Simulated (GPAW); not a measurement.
# Polarising Cl-GeGe-Cl chair monolayer with a field along the normal

The dipole of the cell at several fields, atoms fixed. What does the strongest field give, and what length does the slope stand for?

Set-up. GPAW 26.7.0, plane waves (400 eV), PAW setups, PBE, 9×9 mesh, a dipole layer in the vacuum; geometry relaxed without an applied field with GPAW. The cell's area is 15.47 Å², and e/ε0 = 180.95 V Å.

The runs, one held back:

```
field (V/Å)  dipole (e Å)
       −0.2       −0.0974
       −0.1       −0.0487
      −0.05       −0.0243
       0.05        0.0243
        0.1        0.0487
        0.2        0.0974
        0.3             ?
```

Q: What is the dipole at 0.3 V/Å?

Worked answer. A line through the 6 points has the slope α = 0.487 e Å per V/Å and the intercept p₀ = −0.0000 e Å (r.m.s. residual 2.8e−05). At 0.3 V/Å it gives p = −0.0000 + 0.487 × 0.3 = 0.1461 e Å; the run gives 0.1460 e Å, so the response stays linear to 0.0 % of the induced part. Dividing by ε0 and the area: α/(ε0 A) = 0.487 × 180.95 / 15.47 = 5.69 Å, against 5.06 Å between the outer nuclei.

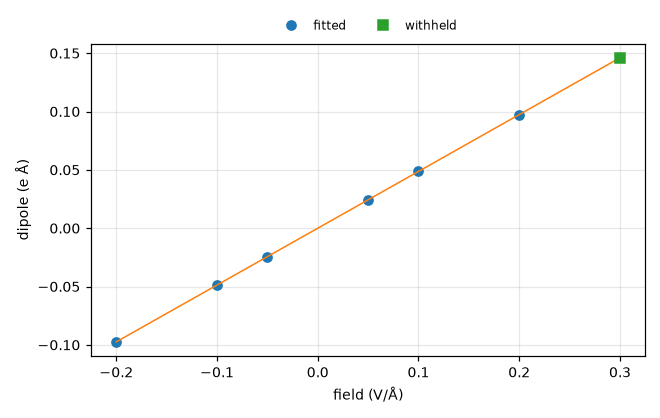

The line and the withheld run.

**Limits.** This is the electronic response alone; ions that move would add to it in polar layers. No run was spin-polarised, so magnetic states weren't tested.

Measured cost of this study's runs, whether or not they are used above (GPAW, PBE, GeCl, 4 atoms, k-mesh 9×9), all on 1 thread of Intel Xeon Platinum 8488C (Sapphire Rapids), shared host:

| run | cutoff | runs | wall time |
| --- | --- | --- | --- |
| relaxation | 600 eV | 1 | 3.9 min |
| whole script | 400 eV | 8 | 16 to 45 s each |

[Logs are printed without paths, hosts, clocks, repeated set-up lines and the standing remarks that a program may print on its own settings, such as how far it seeks lower states.]
